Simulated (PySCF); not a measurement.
**C₃H₉BO₂Si₂: NMR shielding calculation**

- system: C₃H₉BO₂Si₂, SMILES B[Si@](O)(C#CC)O[SiH3]
- method: GIAO OLYP/pcSseg-1 NMR shielding, non-relativistic, IEF-PCM dimethylsulfoxide (PySCF 2.14.0)

The geometry comes from this level: GFN2-xTB. Figures and captions count atoms from 1; the log counts them from 0 in places.

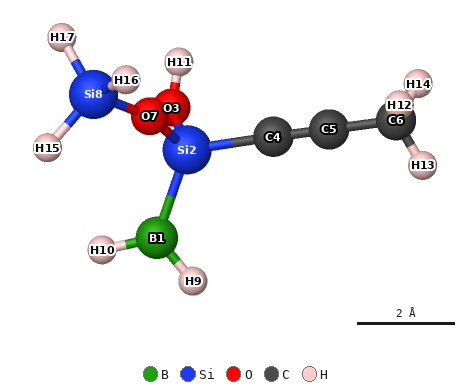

Fig. 1: The structure (ball-and-stick view, seen at a tilt; atoms are numbered from 1 in the order of the input).

**The input**
```
{"job": {"xc": "OLYP", "basis": "pcSseg-1", "solvent": "dimethylsulfoxide", "kind": "nmr", "pop": false}, "charge": 0, "multiplicity": 1}
B     -1.048009    -2.431180    -0.368235
Si    -0.480896    -0.573027    -0.562996
O     -0.542415    -0.200957    -2.159042
C      1.186324    -0.064596     0.099414
C      2.263183     0.244016     0.544051
C      3.557031     0.621359     1.071352
O     -1.474906     0.454122     0.261131
Si    -2.805687     1.141021     0.841601
H     -0.308015    -3.255955     0.003143
H     -2.140674    -2.771358    -0.605173
H     -0.387760     0.691321    -2.461481
H      3.430961     1.264737     1.942010
H      4.113409    -0.268388     1.366035
H      4.126826     1.159180     0.313646
H     -3.776315     0.093121     1.170241
H     -2.380107     1.874584     2.032318
H     -3.339950     2.034032    -0.189788
```

The first line tells a small driver script what to run in PySCF; the rest is the geometry in Å.

Launched with:
```bash
OMP_NUM_THREADS=1 python <driver script> task.json out
```

**The program's output**
```
coarse grid: 15344 points
cycle   1  E = -873.5249884873  dE =  8.247e-01  |g| = 1.212e+00  |ddm| = 4.202e+00
cycle   2  E = -871.9331054458  dE =  1.592e+00  |g| = 2.782e+00  |ddm| = 4.458e+00
cycle   3  E = -873.7384140406  dE = -1.805e+00  |g| = 4.923e-01  |ddm| = 3.983e+00
cycle   4  E = -873.8009755999  dE = -6.256e-02  |g| = 1.717e-01  |ddm| = 6.931e-01
cycle   5  E = -873.8020804791  dE = -1.105e-03  |g| = 1.527e-01  |ddm| = 2.663e-01
cycle   6  E = -873.8068388525  dE = -4.758e-03  |g| = 4.886e-02  |ddm| = 1.411e-01
cycle   7  E = -873.8073959311  dE = -5.571e-04  |g| = 1.784e-02  |ddm| = 5.017e-02
cycle   8  E = -873.8074606916  dE = -6.476e-05  |g| = 4.754e-03  |ddm| = 1.707e-02
cycle   9  E = -873.8074666594  dE = -5.968e-06  |g| = 6.147e-04  |ddm| = 6.734e-03
final grid: 139448 points
cycle  10  E = -873.8836903637  dE = -4.613e-05  |g| = 2.474e-02  |ddm| = 7.238e-02
cycle  11  E = -873.8833972325  dE =  2.931e-04  |g| = 4.640e-02  |ddm| = 6.035e-02
cycle  12  E = -873.8837910389  dE = -3.938e-04  |g| = 4.953e-03  |ddm| = 4.367e-02
cycle  13  E = -873.8837945771  dE = -3.538e-06  |g| = 2.489e-03  |ddm| = 5.764e-03
cycle  14  E = -873.8837958268  dE = -1.250e-06  |g| = 7.025e-04  |ddm| = 2.193e-03
cycle  15  E = -873.8837959481  dE = -1.213e-07  |g| = 2.086e-04  |ddm| = 6.212e-04
cycle  16  E = -873.8837959575  dE = -9.446e-09  |g| = 4.974e-05  |ddm| = 2.034e-04
cycle  17  E = -873.8837959580  dE = -4.645e-10  |g| = 1.280e-05  |ddm| = 5.334e-05
```

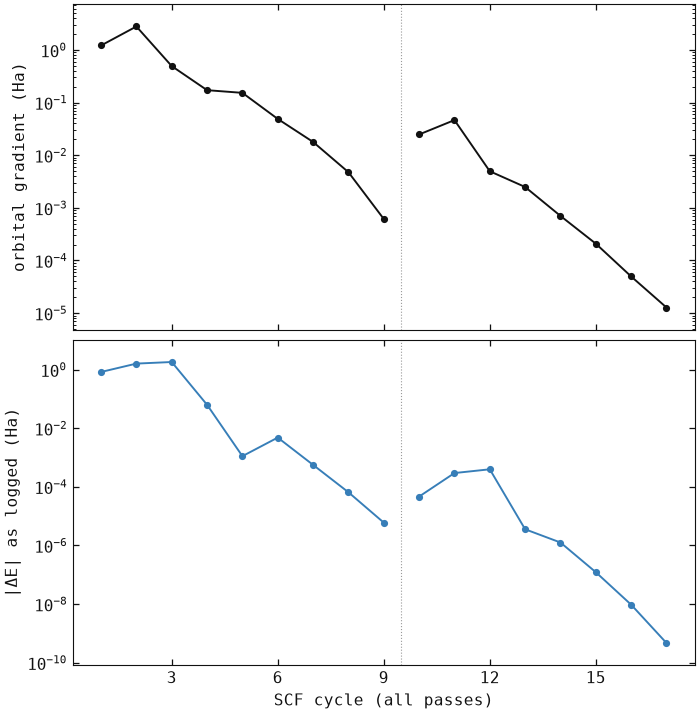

Fig. 2: Convergence of the self-consistent field: orbital gradient and size of the energy change against the SCF cycle. The dotted line marks the change from a coarse to the final integration grid. The first 9 cycles use a coarse grid, the final grid takes over at cycle 10, and the field converges after 17 cycles in all.

```
converged SCF energy = -873.8837959580

GIAO shielding tensors (ppm)
atom      isotropic    diamagn.    paramagn.     s11        s22        s33       span
  0 B       -1.060     202.029    -203.089    -92.041    -56.363    145.225    237.266
  1 Si     404.661     882.976    -478.315    368.452    409.877    435.653     67.201
  2 O      268.029     389.101    -121.072    226.362    281.371    296.355     69.993
  3 C      100.778     262.356    -161.578     14.904     18.982    268.448    253.544
  4 C       81.637     272.661    -191.024    -11.497     -6.816    263.225    274.722
  5 C      177.730     254.002     -76.271    168.145    168.602    196.444     28.299
  6 O      265.950     401.569    -135.619    217.406    264.518    315.925     98.519
  7 Si     402.582     881.398    -478.816    367.186    369.375    471.185    103.999
  8 H       22.558      31.329      -8.770     11.231     27.479     28.964     17.733
  9 H       22.309      30.713      -8.404     10.665     27.177     29.084     18.419
 10 H       28.384      32.514      -4.130     22.507     22.799     39.847     17.340
 11 H       29.446      29.925      -0.479     24.535     27.992     35.812     11.277
 12 H       29.441      27.553       1.888     24.569     27.741     36.014     11.445
 13 H       29.448      28.147       1.301     24.637     27.788     35.919     11.282
 14 H       26.489      29.223      -2.734     22.937     24.970     31.559      8.622
 15 H       26.571      30.274      -3.702     22.820     25.370     31.523      8.703
 16 H       26.403      29.353      -2.949     23.026     24.784     31.400      8.373
```

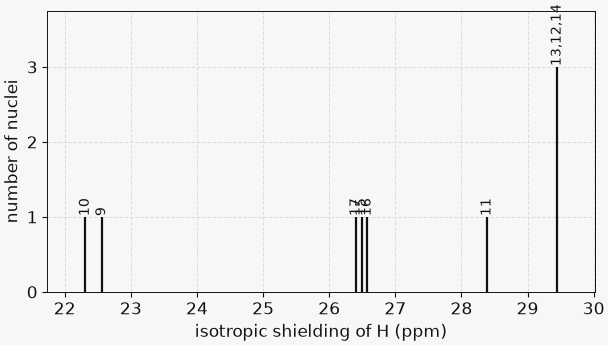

Fig. 3: Isotropic shieldings of the hydrogen nuclei in this fixed geometry, labelled by atom number; shielding grows to the right, so chemical shift grows to the left. The least shielded is H10 (22.3 ppm), the most shielded H14 (29.4 ppm).

**Key numbers**

| quantity | value |
| --- | --- |
| outcome | converged |
| total energy | −873.883796 hartree |
| HOMO | −6.27 eV |
| LUMO | −3.25 eV |
| dipole moment | 1.87 D |
| isotropic shielding, B | −1.1 ppm |
| isotropic shielding, Si | 402.6 to 404.7 ppm |
| isotropic shielding, O | 265.9 to 268.0 ppm |
| isotropic shielding, C | 81.6 to 177.7 ppm |
| isotropic shielding, H | 22.3 to 29.4 ppm |
| hardware | 1 CPU thread, shared host |
| wall time | 22 s |
| peak memory | 0.89 GiB |

Hardware: one thread of Arm Neoverse V1. The machine was shared with other jobs.
